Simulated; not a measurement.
## WH₆ClOF: nudged elastic band

The run: nudged elastic band of WH₆ClOF. Method and program: RKS PBE0-D4/def2-SVP.

It belongs to a series of runs on one base structure; here: band between the two ends.

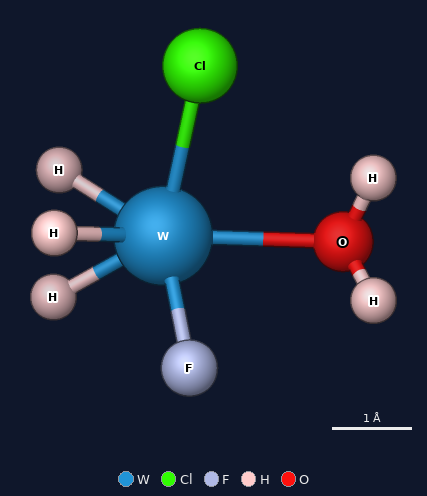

The input geometry (ball-and-stick view, seen on its broad side). Sticks mark near contacts. Bond lengths as drawn: Cl–W 2.33 Å, F–W 1.90 Å, H–O 0.97 Å, H–W 1.66 to 1.68 Å and O–W 2.30 Å.

## Input
```yaml
crystal:
  periodic: [false, false, false]
  atoms:
    - { symbol: W, position_ang: [0.235968, 0.145483, 0.238747] }
    - { symbol: Cl, position_ang: [-0.610327, -0.090704, 2.393064] }
    - { symbol: F, position_ang: [1.910517, -0.315587, -0.524916] }
    - { symbol: H, position_ang: [-0.5182, 1.351179, -0.658912] }
    - { symbol: H, position_ang: [-1.370357, -0.196885, -0.051754] }
    - { symbol: H, position_ang: [-0.218639, -1.422711, -0.084738] }
    - { symbol: H, position_ang: [-0.282139, -0.371767, -1.25112] }
    - { symbol: O, position_ang: [1.633316, 1.597865, 1.346309] }
    - { symbol: H, position_ang: [2.573716, 1.446488, 1.17625] }
    - { symbol: H, position_ang: [1.489944, 1.553039, 2.304069] }
basis:
  gaussian: { orbitals: def2-SVP }
hamiltonian:
  xc: pbe0
  dispersion: d4
neb:
  order_check: false
  images: 6
  f_tol: 0.05
  max_iterations: 57
  climbing: false
  final_atoms:
    - { symbol: W, position_ang: [0.69893715, -0.12433673, -0.31789316] }
    - { symbol: Cl, position_ang: [-0.50218842, 2.34333201, 3.02431021] }
    - { symbol: F, position_ang: [1.69218082, 0.29788768, -1.85201829] }
    - { symbol: H, position_ang: [-0.55037167, 0.69656957, 0.40280963] }
    - { symbol: H, position_ang: [-0.79618127, -0.87750314, -0.24188901] }
    - { symbol: H, position_ang: [0.66171509, -1.80217828, -0.10821106] }
    - { symbol: H, position_ang: [-0.49654131, 0.56756557, -1.23491116] }
    - { symbol: O, position_ang: [1.40238861, 0.60265624, 1.30827636] }
    - { symbol: H, position_ang: [2.32024913, 0.34228875, 1.49762619] }
    - { symbol: H, position_ang: [0.41361085, 1.65011833, 2.40889929] }
  initial_path:
    images:
      - { positions_ang: [[0.235968, 0.145483, 0.238747], [-0.610327, -0.090704, 2.393064], [1.910517, -0.315587, -0.524916], [-0.5182, 1.351179, -0.658912], [-1.370357, -0.196885, -0.051754], [-0.218639, -1.422711, -0.084738], [-0.282139, -0.371767, -1.25112], [1.633316, 1.597865, 1.346309], [2.573716, 1.446488, 1.17625], [1.489944, 1.553039, 2.304069]] }
      - { positions_ang: [[0.17151783, 0.09341261, 0.17607182], [-0.44371917, -0.02334875, 2.4959278], [1.8961206, -0.23027799, -0.36250966], [-0.37198481, 1.44494157, -0.49778751], [-1.46721594, -0.15638439, -0.03783668], [-0.14839026, -1.51704349, -0.02231457], [-0.19181635, -0.30865863, -1.37841816], [1.58310563, 1.5858623, 1.14487659], [2.46272192, 1.36088056, 1.1858708], [1.35345954, 1.44701622, 2.18311858]] }
      - { positions_ang: [[0.10706765, 0.04134222, 0.11339663], [-0.27711134, 0.04400649, 2.59879161], [1.8817242, -0.14496898, -0.20010333], [-0.22576961, 1.53870414, -0.33666303], [-1.56407488, -0.11588378, -0.02391936], [-0.07814151, -1.61137599, 0.04010886], [-0.10149369, -0.24555026, -1.50571633], [1.53289527, 1.5738596, 0.94344418], [2.35172784, 1.27527313, 1.1954916], [1.21697508, 1.34099343, 2.06216816]] }
      - { positions_ang: [[0.04261748, -0.01072817, 0.05072145], [-0.11050352, 0.11136174, 2.70165541], [1.8673278, -0.05965997, -0.03769699], [-0.07955442, 1.63246671, -0.17553854], [-1.66093382, -0.07538317, -0.01000204], [-0.00789277, -1.70570848, 0.1025323], [-0.01117104, -0.18244189, -1.63301449], [1.4826849, 1.5618569, 0.74201177], [2.24073377, 1.18966569, 1.2051124], [1.08049062, 1.23497065, 1.94121774]] }
      - { positions_ang: [[0.10875593, -0.04927385, -0.02879858], [-0.09505515, 0.45908117, 2.79183344], [1.83613692, 0.02797927, -0.22728303], [-0.08415037, 1.53895108, -0.02386402], [-1.57890871, -0.17261433, -0.03716419], [0.1178721, -1.75991809, 0.099179], [-0.04179994, -0.04825153, -1.63069894], [1.44969527, 1.41968422, 0.73657854], [2.20452421, 1.03192294, 1.25102328], [0.92672874, 1.24883912, 1.9561935]] }
      - { positions_ang: [[0.305483, -0.07429481, -0.12516344], [-0.23076624, 1.08716478, 2.8693257], [1.78815155, 0.11794874, -0.76886145], [-0.23955747, 1.25815724, 0.11836053], [-1.31799956, -0.40757727, -0.10540579], [0.2991531, -1.77400482, 0.03004898], [-0.1933804, 0.15702084, -1.49876968], [1.43392639, 1.14734156, 0.92714448], [2.24309919, 0.80204488, 1.33322425], [0.75568944, 1.38259886, 2.10709543]] }
      - { positions_ang: [[0.50221008, -0.09931577, -0.2215283], [-0.36647733, 1.71524839, 2.94681795], [1.74016619, 0.20791821, -1.31043987], [-0.39496457, 0.9773634, 0.26058508], [-1.05709041, -0.6425402, -0.1736474], [0.4804341, -1.78809155, -0.03908104], [-0.34496086, 0.36229321, -1.36684042], [1.4181575, 0.8749989, 1.11771042], [2.28167416, 0.57216681, 1.41542522], [0.58465014, 1.5163586, 2.25799736]] }
      - { positions_ang: [[0.69893715, -0.12433673, -0.31789316], [-0.50218842, 2.34333201, 3.02431021], [1.69218082, 0.29788768, -1.85201829], [-0.55037167, 0.69656957, 0.40280963], [-0.79618127, -0.87750314, -0.24188901], [0.66171509, -1.80217828, -0.10821106], [-0.49654131, 0.56756557, -1.23491116], [1.40238861, 0.60265624, 1.30827636], [2.32024913, 0.34228875, 1.49762619], [0.41361085, 1.65011833, 2.40889929]] }
```

Launched with:
```bash
dft run input.yaml --threads 2 --pin off --max-ram 3072MiB --backend cpu --events-out ev --progress --plain --runs-dir out
```

## The program's output
```
Engine: dft, aarch64-unknown-linux-gnu
Functional definition: PBE0
  parameter a = 0.25
  parameter kappa = 0.804
  parameter beta = 0.06672455060314922
  exchange = (1 - a)*pbe_x(kappa = kappa, mu = beta*pi^2/3) + a*exact_x
  correlation = pbe_c(beta = beta)
1137 factors; integrals over basis functions are off by at most 4.7e-4 eV
mean field evaluation 1: about -19189.6629 eV, gradient 5.0e1 eV
mean field evaluation 2: about -19182.1719 eV, gradient 8.3e1 eV
mean field evaluation 4: about -19194.1496 eV, gradient 4.7e0 eV
mean field evaluation 8: about -19194.2583 eV, gradient 7.4e-1 eV
mean field evaluation 16: about -19194.2594 eV, gradient 1.2e-4 eV
mean field -19194.25944700 eV, -705.3760243409 hartree, gradient 5.9e-5 eV, S^2 0.000000; 0 other end points of the search recorded, 0 dependent functions left out
the calculation of the forces begins
reference -19194.25949450 eV, -705.3760260866 hartree; 27, 27 occupied and 81, 81 virtual orbitals, 1137 factors
1136 factors; integrals over basis functions are off by at most 1.0e-3 eV
mean field evaluation 32: about -19193.3600 eV, gradient 3.3e-3 eV
mean field -19193.35996009 eV, -705.3429688067 hartree, gradient 8.6e-5 eV, S^2 0.000000; 0 other end points of the search recorded, 0 dependent functions left out
[... from here on the field's lines of each further geometry are left out, up to the last ...]
NEB iter   1: max|band force component| = 1.279e1 eV/Å  barrier→ = 9.4038 eV  barrier← = 8.4806 eV  Δτ_max = 0.2000 Å  (263 SCF iters)
NEB iter   2: max|band force component| = 5.924e0 eV/Å  barrier→ = 5.0790 eV  barrier← = 4.1558 eV  Δτ_max = 0.2000 Å  (255 SCF iters)
NEB iter   3: max|band force component| = 4.245e0 eV/Å  barrier→ = 2.9938 eV  barrier← = 2.0706 eV  Δτ_max = 0.2000 Å  (239 SCF iters)
NEB iter   4: max|band force component| = 2.909e0 eV/Å  barrier→ = 2.0033 eV  barrier← = 1.0801 eV  Δτ_max = 0.2000 Å  (235 SCF iters)
NEB iter   5: max|band force component| = 2.236e0 eV/Å  barrier→ = 1.4889 eV  barrier← = 0.5657 eV  Δτ_max = 0.2000 Å  (223 SCF iters)
NEB iter   6: max|band force component| = 1.727e0 eV/Å  barrier→ = 1.4901 eV  barrier← = 0.5669 eV  Δτ_max = 0.2000 Å  (226 SCF iters)
NEB iter   7: max|band force component| = 3.000e0 eV/Å  barrier→ = 1.8266 eV  barrier← = 0.9033 eV  Δτ_max = 0.0995 Å  (221 SCF iters)
NEB iter   8: max|band force component| = 1.496e0 eV/Å  barrier→ = 1.5430 eV  barrier← = 0.6198 eV  Δτ_max = 0.1978 Å  (206 SCF iters)
NEB iter   9: max|band force component| = 8.585e-1 eV/Å  barrier→ = 1.3000 eV  barrier← = 0.3768 eV  Δτ_max = 0.1325 Å  (211 SCF iters)
NEB iter  10: max|band force component| = 1.007e0 eV/Å  barrier→ = 1.1824 eV  barrier← = 0.2591 eV  Δτ_max = 0.0674 Å  (214 SCF iters)
NEB iter  11: max|band force component| = 6.050e-1 eV/Å  barrier→ = 1.0965 eV  barrier← = 0.1733 eV  Δτ_max = 0.0672 Å  (206 SCF iters)
NEB iter  12: max|band force component| = 2.088e-1 eV/Å  barrier→ = 1.0410 eV  barrier← = 0.1178 eV  Δτ_max = 0.1126 Å  (212 SCF iters)
NEB iter  13: max|band force component| = 2.128e-1 eV/Å  barrier→ = 1.0034 eV  barrier← = 0.0802 eV  Δτ_max = 0.0568 Å  (207 SCF iters)
NEB iter  14: max|band force component| = 2.791e-1 eV/Å  barrier→ = 1.0278 eV  barrier← = 0.1046 eV  Δτ_max = 0.0283 Å  (212 SCF iters)
NEB iter  15: max|band force component| = 2.418e-1 eV/Å  barrier→ = 1.0262 eV  barrier← = 0.1030 eV  Δτ_max = 0.0282 Å  (197 SCF iters)
NEB iter  16: max|band force component| = 2.238e-1 eV/Å  barrier→ = 1.0165 eV  barrier← = 0.0933 eV  Δτ_max = 0.0282 Å  (190 SCF iters)
NEB iter  17: max|band force component| = 1.909e-1 eV/Å  barrier→ = 1.0109 eV  barrier← = 0.0876 eV  Δτ_max = 0.0282 Å  (183 SCF iters)
NEB iter  18: max|band force component| = 1.690e-1 eV/Å  barrier→ = 1.0043 eV  barrier← = 0.0810 eV  Δτ_max = 0.0563 Å  (174 SCF iters)
NEB iter  19: max|band force component| = 1.500e-1 eV/Å  barrier→ = 0.9992 eV  barrier← = 0.0760 eV  Δτ_max = 0.0281 Å  (193 SCF iters)
NEB iter  20: max|band force component| = 1.159e-1 eV/Å  barrier→ = 0.9977 eV  barrier← = 0.0745 eV  Δτ_max = 0.0282 Å  (188 SCF iters)
NEB iter  21: max|band force component| = 1.042e-1 eV/Å  barrier→ = 0.9951 eV  barrier← = 0.0719 eV  Δτ_max = 0.0563 Å  (190 SCF iters)
NEB iter  22: max|band force component| = 1.000e-1 eV/Å  barrier→ = 0.9911 eV  barrier← = 0.0678 eV  Δτ_max = 0.0563 Å  (184 SCF iters)
NEB iter  23: max|band force component| = 6.965e-2 eV/Å  barrier→ = 0.9882 eV  barrier← = 0.0649 eV  Δτ_max = 0.0564 Å  (177 SCF iters)
NEB iter  24: max|band force component| = 2.277e-1 eV/Å  barrier→ = 0.9885 eV  barrier← = 0.0652 eV  Δτ_max = 0.0281 Å  (182 SCF iters)
NEB iter  25: max|band force component| = 7.803e-2 eV/Å  barrier→ = 0.9866 eV  barrier← = 0.0634 eV  Δτ_max = 0.0067 Å  (173 SCF iters)
NEB iter  26: max|band force component| = 5.042e-2 eV/Å  barrier→ = 0.9860 eV  barrier← = 0.0627 eV  Δτ_max = 0.0156 Å  (165 SCF iters)
the calculation of the forces begins
reference -19193.35236866 eV, -705.3426898268 hartree; 27, 27 occupied and 81, 81 virtual orbitals, 1137 factors
1139 factors; integrals over basis functions are off by at most 1.0e-3 eV
mean field -19193.27018612 eV, -705.3396696742 hartree, gradient 2.0e-5 eV, S^2 0.000000; 1 other end points of the search recorded, 0 dependent functions left out
the calculation of the forces begins
reference -19193.27023154 eV, -705.3396713434 hartree; 27, 27 occupied and 81, 81 virtual orbitals, 1139 factors
NEB iter  27: max|band force component| = 2.475e-2 eV/Å  barrier→ = 0.9857 eV  barrier← = 0.0625 eV  Δτ_max = 0.0000 Å  (372 SCF iters)
```

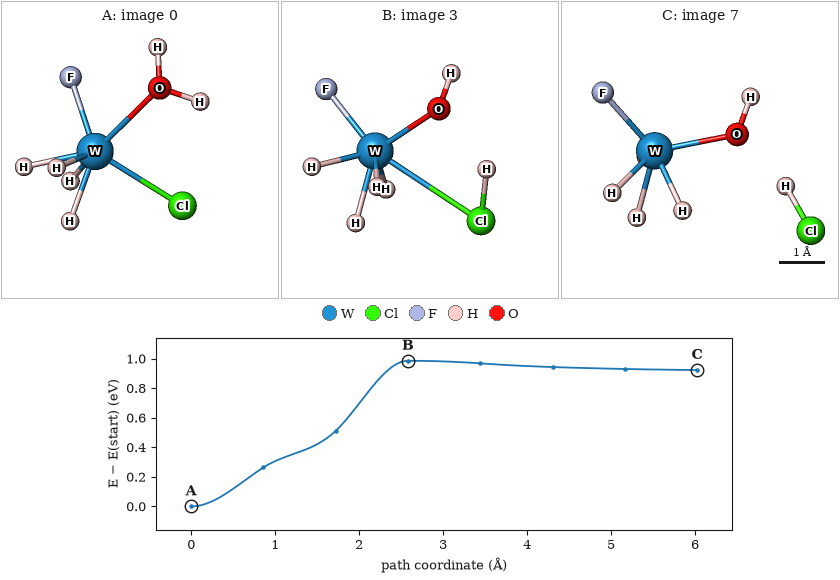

Images of the last band (counted from 0; ball-and-stick, seen at a tilt) above the energy along the path; the line is a cubic interpolation that uses the forces. The highest image is number 3, 0.986 eV above the start and 0.062 eV above the end; the end lies 0.923 eV above the start. The path is 6.02 Å long. The band converged in 27 iterations.

```
Total energy: -19193.46493350 eV, -705.3468265084 hartree
Atom 0 at     0.588623     0.027962    -0.019521 Å, force     0.006198     0.008796    -0.016518 eV/Å
Atom 1 at    -0.582400     0.485367     2.555016 Å, force    -0.019551    -0.019148     0.014645 eV/Å
Atom 2 at     1.866414    -0.590015    -1.247859 Å, force    -0.000319     0.000636    -0.000793 eV/Å
Atom 3 at    -0.430566     1.342191    -0.055476 Å, force    -0.002184    -0.006167    -0.008492 eV/Å
Atom 4 at    -1.055777    -0.283357    -0.124664 Å, force     0.003271     0.001347    -0.001765 eV/Å
Atom 5 at     0.033820    -1.434711     0.624331 Å, force     0.000265     0.001193     0.007819 eV/Å
Atom 6 at    -0.119608     0.463233    -1.453521 Å, force    -0.002404     0.002245     0.001452 eV/Å
Atom 7 at     1.590568     1.359756     1.030342 Å, force    -0.003640    -0.010520     0.011340 eV/Å
Atom 8 at     2.489610     1.051532     1.227414 Å, force     0.000917    -0.003962    -0.004080 eV/Å
Atom 9 at     0.463115     1.274441     2.350938 Å, force     0.017447     0.025580    -0.003608 eV/Å
Dipole moment:     0.356628     0.032629     0.435691 e Å
this run last wrote the band of iteration 27 to [file]
```

## The last band as extended XYZ (Å, eV, eV/Å)
```
10
Properties=species:S:1:pos:R:3:forces:R:3 image=0 energy=-19194.45058
W     0.2360    0.1455    0.2387    0.0037  -0.0007  -0.0049
Cl   -0.6103   -0.0907    2.3931   -0.0038  -0.0011   0.0027
F     1.9105   -0.3156   -0.5249   -0.0045   0.0007   0.0012
H    -0.5182    1.3512   -0.6589    0.0001  -0.0001   0.0000
H    -1.3704   -0.1969   -0.0518    0.0009  -0.0012   0.0010
H    -0.2186   -1.4227   -0.0847    0.0012   0.0008   0.0006
H    -0.2821   -0.3718   -1.2511    0.0008   0.0016   0.0011
O     1.6333    1.5979    1.3463    0.0015   0.0009  -0.0028
H     2.5737    1.4465    1.1763   -0.0025  -0.0001   0.0029
H     1.4899    1.5530    2.3041    0.0025  -0.0008  -0.0017
10
Properties=species:S:1:pos:R:3:forces:R:3 image=1 energy=-19194.18676
W     0.3589    0.0347    0.1851   -0.0552   0.0298   0.0304
Cl   -0.5881    0.1356    2.3422   -0.0154  -0.0844  -0.0101
F     1.9510   -0.4042   -0.7653    0.0153   0.0767   0.1163
H    -0.6572    1.2757   -0.2656   -0.0245   0.0123  -0.0893
H    -1.2388   -0.2482   -0.1194   -0.0489   0.0358   0.0346
H    -0.2599   -1.5279    0.1473   -0.0638  -0.0067  -0.1953
H    -0.1946   -0.0497   -1.3893   -0.0493  -0.2060   0.0199
O     1.6620    1.5551    1.2457    0.0503   0.0266   0.0418
H     2.5863    1.3120    1.3918    0.0627   0.0391  -0.0027
H     1.2240    1.6133    2.1146    0.1287   0.0768   0.0544
10
Properties=species:S:1:pos:R:3:forces:R:3 image=2 energy=-19193.93901
W     0.4581   -0.0203    0.0819   -0.1345  -0.0351   0.0619
Cl   -0.5481    0.3079    2.3688    0.0340  -0.1756  -0.1361
F     1.9130   -0.5639   -1.0073    0.0282   0.0335   0.1734
H    -0.5852    1.2614   -0.0572   -0.1163  -0.0517   0.0184
H    -1.1467   -0.3220   -0.1968   -0.0824  -0.0157  -0.0545
H    -0.1466   -1.5108    0.5405   -0.1640  -0.0601  -0.1001
H    -0.0921    0.4013   -1.4271    0.0187  -0.0171   0.0284
O     1.5597    1.4857    1.1773   -0.0124   0.0893   0.1525
H     2.4631    1.2123    1.4002   -0.0139   0.1130   0.1379
H     0.9686    1.4448    2.0068    0.4425   0.1195  -0.2819
10
Properties=species:S:1:pos:R:3:forces:R:3 image=3 energy=-19193.46489
W     0.5886    0.0280   -0.0195    0.0062   0.0088  -0.0165
Cl   -0.5824    0.4854    2.5550   -0.0196  -0.0191   0.0146
F     1.8664   -0.5900   -1.2479   -0.0003   0.0006  -0.0008
H    -0.4306    1.3422   -0.0555   -0.0022  -0.0062  -0.0085
H    -1.0558   -0.2834   -0.1247    0.0033   0.0013  -0.0018
H     0.0338   -1.4347    0.6243    0.0003   0.0012   0.0078
H    -0.1196    0.4632   -1.4535   -0.0024   0.0022   0.0015
O     1.5906    1.3598    1.0303   -0.0036  -0.0105   0.0113
H     2.4896    1.0515    1.2274    0.0009  -0.0040  -0.0041
H     0.4631    1.2744    2.3509    0.0174   0.0256  -0.0036
10
Properties=species:S:1:pos:R:3:forces:R:3 image=4 energy=-19193.48220
W     0.6903   -0.0022   -0.2169    0.0052   0.0002  -0.0150
Cl   -0.6646    0.7733    3.0844   -0.0062   0.0172   0.0282
F     1.8215   -0.5196   -1.6182   -0.0008   0.0039  -0.0179
H    -0.3373    1.2961   -0.0771    0.0042  -0.0042  -0.0036
H    -0.9494   -0.3257   -0.0974    0.0073  -0.0045   0.0006
H     0.2049   -1.4003    0.6013    0.0091   0.0012  -0.0010
H    -0.2249    0.4696   -1.5178   -0.0033   0.0001  -0.0026
O     1.5781    1.2119    0.9829    0.0010  -0.0090   0.0001
H     2.4191    0.8414    1.3034   -0.0045  -0.0097   0.0062
H     0.3060    1.3520    2.4424   -0.0121   0.0049   0.0049
10
Properties=species:S:1:pos:R:3:forces:R:3 image=5 energy=-19193.50720
W     0.7090   -0.0507   -0.3095    0.0004  -0.0024  -0.0014
Cl   -0.6281    1.3119    3.3339   -0.0017   0.0123   0.0066
F     1.8002   -0.2872   -1.8161    0.0004   0.0056  -0.0042
H    -0.3999    1.1339    0.0417   -0.0008  -0.0033   0.0030
H    -0.8954   -0.5036   -0.1428    0.0011  -0.0033  -0.0022
H     0.3716   -1.5604    0.3746    0.0042  -0.0036  -0.0055
H    -0.3153    0.5079   -1.4896   -0.0010   0.0006  -0.0001
O     1.5092    1.0227    1.0629   -0.0020  -0.0042   0.0021
H     2.3617    0.6610    1.3632   -0.0018  -0.0044   0.0024
H     0.3308    1.4608    2.4687    0.0012   0.0027  -0.0006
10
Properties=species:S:1:pos:R:3:forces:R:3 image=6 energy=-19193.52033
W     0.7038   -0.0969   -0.3318   -0.0002  -0.0008  -0.0004
Cl   -0.5788    1.8686    3.2646    0.0002   0.0074  -0.0010
F     1.7511   -0.0209   -1.8859   -0.0003   0.0043  -0.0009
H    -0.4660    0.9403    0.2257   -0.0011  -0.0030   0.0023
H    -0.8614   -0.6776   -0.1872    0.0008  -0.0023  -0.0011
H     0.4920   -1.7117    0.1252    0.0021  -0.0022  -0.0038
H    -0.4012    0.5611   -1.3797   -0.0009   0.0009   0.0017
O     1.4661    0.8018    1.1786   -0.0006  -0.0029   0.0021
H     2.3447    0.4640    1.4251   -0.0004  -0.0026   0.0012
H     0.3935    1.5676    2.4525    0.0004   0.0012  -0.0001
10
Properties=species:S:1:pos:R:3:forces:R:3 image=7 energy=-19193.52734
W     0.6989   -0.1243   -0.3179    0.0253  -0.0114   0.0033
Cl   -0.5022    2.3433    3.0243   -0.0023   0.0046   0.0007
F     1.6922    0.2979   -1.8520   -0.0051  -0.0027   0.0010
H    -0.5504    0.6966    0.4028    0.0008  -0.0017   0.0054
H    -0.7962   -0.8775   -0.2419   -0.0058  -0.0018  -0.0004
H     0.6617   -1.8022   -0.1082    0.0018  -0.0049  -0.0084
H    -0.4965    0.5676   -1.2349   -0.0064   0.0076  -0.0055
O     1.4024    0.6027    1.3083   -0.0054   0.0188   0.0065
H     2.3202    0.3423    1.4976   -0.0056  -0.0081  -0.0059
H     0.4136    1.6501    2.4089    0.0028  -0.0004   0.0034
```

## Results in brief

```json
{"quantity": "outcome", "value": "converged"}
{"quantity": "highest image above the start", "value": "0.986 eV"}
{"quantity": "highest image above the end", "value": "0.062 eV"}
{"quantity": "hardware", "value": "2 threads of Arm Neoverse N1, 54 GiB of memory available, shared host"}
{"quantity": "wall time", "value": "17 min (CPU time 32 min)"}
{"quantity": "peak memory", "value": "0.26 GiB"}
```

## Remarks

Whether the highest image is a saddle point, and of what order, was not checked.
